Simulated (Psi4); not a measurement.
**C2H2S (ethynethiol): M06-2X/def2-SVPD**

Aim: the vertical electron affinity of C2H2S (ethynethiol) at M06-2X/def2-SVPD, from 2 runs. The job is set up through a Python script.

Program for the calculation: Psi4 1.11.

1 further run of the same task is left out (set aside as unsound or not needed).

## (1) Starting point

C2H2S has 5 atoms, charge 0, and is taken as a singlet. SMILES: `C#CS`. The coordinates come from a PBE0-D4/def2-TZVP relaxation.

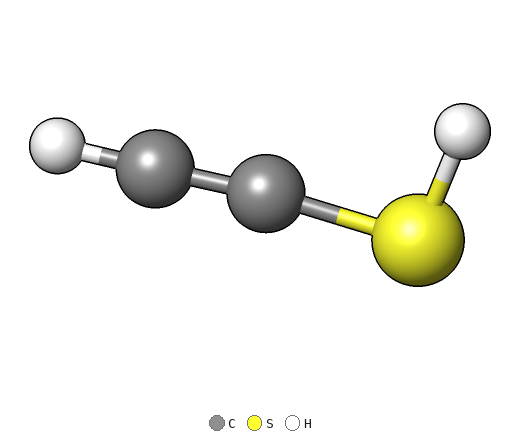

The structure, seen from a chosen angle (carbon grey, sulfur yellow, hydrogen white).

## (2) Energy and forces at M06-2X/def2-SVPD

Input file c2h2s.py:

```python
import psi4

psi4.set_memory(1600000000)
psi4.set_num_threads(1)
psi4.core.set_output_file('psi4.out', False)

molecule = psi4.geometry("""
C     -1.196800    -0.342000     0.001900
C      0.000700    -0.223700     0.026100
S      1.678900    -0.197600     0.083400
H     -2.256800    -0.433400    -0.021800
H      1.823900     1.123100    -0.131000
symmetry c1
""")

options = {'puream': True, 'e_convergence': 1e-09, 'd_convergence': 1e-08, 'scf_type': 'pk', 'dft_radial_points': 99, 'dft_spherical_points': 590}
psi4.set_options(options)

e_tot, wfn = psi4.gradient("m06-2x/def2-SVPD", molecule=molecule, return_wfn=True)
psi4.oeprop(wfn, "MAYER_INDICES", "DIPOLE", "WIBERG_LOWDIN_INDICES", title="M06-2X")
print('gradient / Eh bohr^-1')
print(e_tot.np.round(6))
print(f'energy = {wfn.energy():.10f} Eh')
for k, v in sorted(psi4.core.scalar_variables().items()):
    print(f'{k:45s} {v:18.10f}')
```

On the command line:

```bash
$ python c2h2s.py
```

psi4.out (excerpt; [...] marks lines left out):

```text
[...]
  Running in c1 symmetry.
[...]
  Nuclear repulsion =   78.999381575899974
[...]
  Multiplicity = 1
[...]
  Nalpha       = 15
  Nbeta        = 15
[...]
    Number of basis functions: 83
[...]
   @RKS iter   1:  -475.16696538864352   -2.86815e-01   5.58740e-03 ADIIS/DIIS
[...]
   @RKS iter  11:  -475.29571769680103   -2.05773e-11   6.29659e-09 DIIS
[...]
    Orbital Energies [Eh]
    ---------------------
    Doubly Occupied:
       1A    -89.946924     2A    -10.583580     3A    -10.563722
       4A     -8.307187     5A     -6.230943     6A     -6.228319
       7A     -6.224092     8A     -0.908689     9A     -0.811109
      10A     -0.614851    11A     -0.551836    12A     -0.467799
      13A     -0.415675    14A     -0.352106    15A     -0.298622
[...]
  @RKS Final Energy:  -475.29571769680103
   => Energetics <=
    Nuclear Repulsion Energy =             78.9993815758999745
    One-Electron Energy =                -809.1985411954302663
    Two-Electron Energy =                 272.5964714648309268
    DFT Exchange-Correlation Energy =     -17.6930295421016552
    Empirical Dispersion Energy =           0.0000000000000000
    VV10 Nonlocal Energy =                  0.0000000000000000
    Total Energy =                       -475.2957176968010344
[...]
  -Total Gradient:
     Atom            X                  Y                   Z
    ------   -----------------  -----------------  -----------------
       1        0.008539478496     0.000243456912     0.000276242134
       2       -0.002324196787    -0.000374408410    -0.000027494956
       3       -0.012306441983     0.001220327216    -0.000653153945
       4        0.006437316369     0.000729263844     0.000114306276
       5       -0.000383586684    -0.001775552506     0.000281510302
[...]
 Multipole Moments:
 ------------------------------------------------------------------------------------
     Multipole            Electronic (a.u.)      Nuclear  (a.u.)        Total (a.u.)
 ------------------------------------------------------------------------------------
 L = 1.  Multiply by 2.5417464519 to convert [e a0] to [Debye]
 Dipole X            :          1.5595659           -1.6366175           -0.0770517
 Dipole Y            :         -0.7230167            1.0482953            0.3252785
 Dipole Z            :          0.1775102           -0.2344416           -0.0569314
 Magnitude           :                                                    0.3390933
[...]
```

Standard output:

```text
gradient / Eh bohr^-1
[[ 8.5390e-03  2.4300e-04  2.7600e-04]
 [-2.3240e-03 -3.7400e-04 -2.7000e-05]
 [-1.2306e-02  1.2200e-03 -6.5300e-04]
 [ 6.4370e-03  7.2900e-04  1.1400e-04]
 [-3.8400e-04 -1.7760e-03  2.8200e-04]]
energy = -475.2957176968 Eh
CURRENT ENERGY                                   -475.2957176968
CURRENT REFERENCE ENERGY                         -475.2957176968
DD SOLVATION ENERGY                                 0.0000000000
DFT FUNCTIONAL TOTAL ENERGY                      -475.2957176968
DFT TOTAL ENERGY                                 -475.2957176968
DFT VV10 ENERGY                                     0.0000000000
DFT XC ENERGY                                     -17.6930295421
GRID ELECTRONS ALPHA                               14.9999998311
GRID ELECTRONS BETA                                14.9999998311
GRID ELECTRONS TOTAL                               29.9999996623
NUCLEAR REPULSION ENERGY                           78.9993815759
ONE-ELECTRON ENERGY                              -809.1985411954
PCM POLARIZATION ENERGY                             0.0000000000
PE ENERGY                                           0.0000000000
SCF ITERATION ENERGY                             -475.2957176968
SCF ITERATIONS                                     11.0000000000
SCF TOTAL ENERGY                                 -475.2957176968
TWO-ELECTRON ENERGY                               272.5964714648
XC GRID RADIAL POINTS                              99.0000000000
XC GRID SPHERICAL POINTS                          590.0000000000
XC GRID TOTAL POINTS                           282698.0000000000
```

Wall time 15 s (1 thread of AMD EPYC 9R45 (Zen 5), shared host); peak memory 1.1 GiB.

## (3) The doublet anion at the same level

Input file run.py:

```python
import psi4

psi4.set_memory(1600000000)
psi4.set_num_threads(1)
psi4.core.set_output_file('run.log', False)

mol = psi4.geometry("""
-1 2
C     -1.196800    -0.342000     0.001900
C      0.000700    -0.223700     0.026100
S      1.678900    -0.197600     0.083400
H     -2.256800    -0.433400    -0.021800
H      1.823900     1.123100    -0.131000
symmetry c1
""")

options = {'basis': 'def2-SVPD', 'reference': 'uks', 'puream': True, 'e_convergence': 1e-09, 'd_convergence': 1e-08, 'scf_type': 'pk', 'dft_radial_points': 99, 'dft_spherical_points': 590, 'maxiter': 100}
psi4.set_options(options)

E, wfn = psi4.gradient("m06-2x", return_wfn=True)
psi4.oeprop(wfn, "WIBERG_LOWDIN_INDICES", "MULLIKEN_CHARGES", "QUADRUPOLE")
print('gradient / Eh bohr^-1')
print(E.np.round(6))
print(f'energy = {wfn.energy():.10f} Eh')
```

On the command line:

```bash
$ python run.py
```

run.log (excerpt; [...] marks lines left out):

```text
[...]
  Running in c1 symmetry.
[...]
  Nuclear repulsion =   78.999381575899974
[...]
  Multiplicity = 2
[...]
  Nalpha       = 16
  Nbeta        = 15
[...]
    Number of basis functions: 83
[...]
   @UKS iter   1:  -474.88495952887962   -4.80922e-03   8.61218e-03 DIIS/ADIIS
[...]
   @UKS iter  43:  -475.24505844203253   -3.87104e-11   4.66083e-09 DIIS
[...]
   @S^2 Observed:                7.514612006E-01
[...]
  @UKS Final Energy:  -475.24505844203253
   => Energetics <=
    Nuclear Repulsion Energy =             78.9993815758999745
    One-Electron Energy =                -814.5825412821976670
    Two-Electron Energy =                 278.1074534820759254
    DFT Exchange-Correlation Energy =     -17.7693522178107415
    Empirical Dispersion Energy =           0.0000000000000000
    VV10 Nonlocal Energy =                  0.0000000000000000
    Total Energy =                       -475.2450584420325299
[...]
  -Total Gradient:
     Atom            X                  Y                   Z
    ------   -----------------  -----------------  -----------------
       1        0.027208288994    -0.005785075914     0.001962224311
       2       -0.021167998973     0.014199986904    -0.003141571870
       3       -0.000920007601     0.033437600351    -0.005594735362
       4        0.004249887709     0.000868969740     0.000011049379
       5       -0.009405588068    -0.042702932947     0.006758604019
[...]
 Multipole Moments:
 ------------------------------------------------------------------------------------
     Multipole            Electronic (a.u.)      Nuclear  (a.u.)        Total (a.u.)
 ------------------------------------------------------------------------------------
 L = 1.  Multiply by 2.5417464519 to convert [e a0] to [Debye]
 Dipole X            :          0.0582257           -1.6366175           -1.5783919
 Dipole Y            :         -2.4847948            1.0482953           -1.4364995
 Dipole Z            :          0.4154748           -0.2344416            0.1810332
 Magnitude           :                                                    2.1418741
 L = 2.  Multiply by 1.3450342976 to convert [e a0^2] to [Debye ang]
 Quadrupole XX       :       -208.3811615          177.7755419          -30.6056196
 Quadrupole XY       :        -16.9261031           14.0058465           -2.9202566
[...]
```

Standard output:

```text
gradient / Eh bohr^-1
[[ 2.7208e-02 -5.7850e-03  1.9620e-03]
 [-2.1168e-02  1.4200e-02 -3.1420e-03]
 [-9.2000e-04  3.3438e-02 -5.5950e-03]
 [ 4.2500e-03  8.6900e-04  1.1000e-05]
 [-9.4060e-03 -4.2703e-02  6.7590e-03]]
energy = -475.2450584420 Eh
```

Wall time 76 s (1 thread of AMD EPYC 9R45 (Zen 5), shared host); peak memory 1.1 GiB.

## (4) Summary of results

Level: M06-2X/def2-SVPD.

| quantity | value |
| --- | --- |
| singlet C2H2S: total energy | -475.29572 Eh |
| singlet C2H2S: dipole moment | 0.86 D |
| singlet C2H2S: HOMO energy | -8.13 eV |
| singlet C2H2S: LUMO energy | 0.38 eV |
| singlet C2H2S: HOMO–LUMO gap | 8.50 eV |
| singlet C2H2S: largest force on an atom | 0.637 eV/Å |
| doublet anion: total energy | -475.24506 Eh |
| doublet anion: HOMO energy (highest over α and β) | 2.13 eV |
| doublet anion: LUMO energy (lowest over α and β) | 2.73 eV |
| doublet anion: ⟨S²⟩ | 0.751 |
| doublet anion: largest force on an atom | 2.275 eV/Å |
| vertical electron affinity (to the doublet anion) | -1.379 eV |

In words: The anion lies 1.38 eV (32 kcal/mol) above the neutral: the electron isn't bound at this level, and such a value depends on the basis. The largest force (singlet C2H2S) is 0.64 eV/Å: the shape isn't a stationary point for this species at this level. Mulliken charges (doublet anion) run from -1.63 on S3 to +1.65 on C2; in a basis this large or diffuse they mean little. The HOMO (doublet anion) lies at positive energy, 2.13 eV; only total energies tell whether the electron is bound.
